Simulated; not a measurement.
**A ladder of methods for BH3Br− (SMILES [BH3-]Br)**

The species is BH3Br− (5 atoms), meant as a singlet with charge -1. SMILES: `[BH3-]Br`. The shape is that of a GFN2-xTB optimisation.

```xyz
5

B     0.1055   -0.0473    0.1457
Br   -1.0442    0.4678   -1.4413
H     1.2341   -0.2172   -0.2603
H    -0.3525   -1.0667    0.6130
H     0.0571    0.8634    0.9429
```

Quantity: the energy change with the B1–H5 bond stretched from 1.211 to 1.514 Å, in eV. The values are calculated.

```
                       level                    kind  program  value (eV)  less FCI/STO-3G  CPU time (all runs)
      HF/STO-3G (restricted)            Hartree–Fock  unnamed        1.20            +0.30               0.31 s
   SVWN5/STO-3G (restricted)                     LDA  unnamed        0.96            +0.06                1.6 s
    BLYP/STO-3G (restricted)                     GGA  unnamed        0.85            -0.05                2.4 s
   BHLYP/STO-3G (restricted)           global hybrid  unnamed        1.09            +0.19                2.3 s
    PBE0/STO-3G (restricted)           global hybrid  unnamed        1.00            +0.10                2.4 s
   wB97X/STO-3G (restricted)  range-separated hybrid  unnamed        1.01            +0.11                 10 s
 RPA@PBE/STO-3G (restricted)                     RPA  unnamed        0.84            -0.06                3.4 s
CCSDT(Q)/STO-3G (restricted)   coupled cluster or CI  unnamed        0.90             0.00                1.2 s
                  FCI/STO-3G      exact in the basis  unnamed        0.90             0.00                 20 s
```

FCI/STO-3G is exact within its basis and frozen core, so for wave-function methods in that basis the difference is their error; functionals converge differently with the basis, so for them it is only a difference. All-electron rows without a relativistic Hamiltonian named are non-relativistic. Sets without diffuse functions describe the anion poorly. The first shape isn't each level's own minimum. The values span 0.84 to 1.20 eV. All rows use very small basis sets, so even the best lies far from the true value. In the correlated wave-function rows the outer d shell of Br is correlated, in sets not made for it. CPU times are rough (shared hosts): they show what a rung costs within a factor of a few.

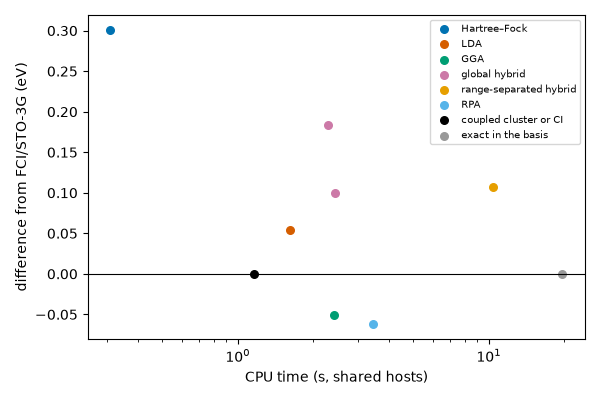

Difference from FCI/STO-3G against processor time, one point a level.

Cost: 18 timed runs behind this (inputs of 5 atoms) needed 0.16 to 10 s of wall time each (median 1.2 s), on one thread of Arm Neoverse V1. Launch command of the longest: `dft run input.yaml --threads 1 --pin off --max-ram 2610MiB --events-out events.jsonl --progress --plain --runs-dir runs`. The machines were shared, and the program was a development build.
